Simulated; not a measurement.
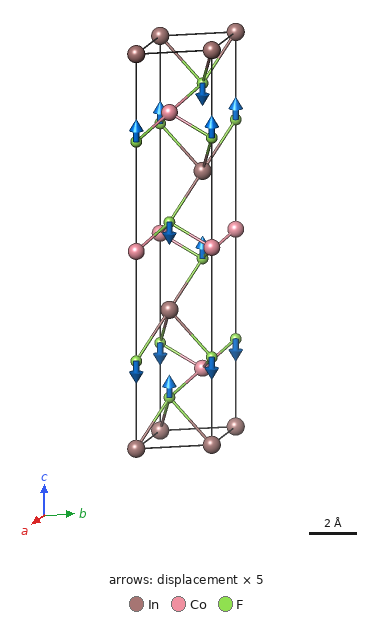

A relaxation of solid InCoF2 (built on the layered alpha-NaFeO2 type) (coarse preliminary run). The starting structure is drawn; blue arrows show the displacements (the part carried along by the change of the cell is left out), 5 times their true length.

The picture is a ball-and-stick view of the conventional cell (3 times the calculation's cell), seen slightly off an axis. Lengths and directions refer to the drawn axes.

Case: layered alpha-NaFeO2 type (R-3m, No. 166).

These are results of DFT PBE, scalar-relativistic, plane waves, PAW, not measurements. (plane-wave cutoff 420 eV; k-point mesh 6 × 6 × 6; occupations gaussian; smearing width 0.1 eV; collinear spin; cell and atoms relaxed; force threshold 0.04 eV/Å; at most 70 steps)

**Atoms of which element are displaced furthest, and by how much?**

Fluorine: up to 0.20 Å, against 0.00 Å for cobalt.

**Describe the change and its energy.**

After 9 accepted moves (12 points after the start) the energy has fallen by 95.4 meV per atom. Largest force component: 0.59 eV/Å at the start, 0.0071 eV/Å at the end. Pressure: 8.89 GPa at the start and 0.15 GPa at the end. The SCF was repeated 3 times at an unchanged geometry on a basis and grid sized afresh for the cell, which shifted the energy by 15.8 meV per atom at most. The largest moves relative to the cell, 0.20 Å, are those of F atoms. Co and In stay in place. The drawn cell changes as follows: a = b 3.293 → 3.275 Å (−0.5 %), c 17.381 → 21.313 Å (+22.6 %); the volume changes by +21.3 %. Near-neighbour distances that change, for instance: F–In 2.713 → 3.195 Å. The space group stays R-3m (No. 166).

The PBE cell relaxation behind this (4 atoms in its input) took 2 min of wall time on one thread of Arm Neoverse V1, with a peak memory of 0.42 GiB. The command was `dft run input.yaml --threads 1 --pin off --max-ram 2560MiB --backend cpu --events-out ev --progress --plain --runs-dir out`. The host was shared, and the program was a development build.
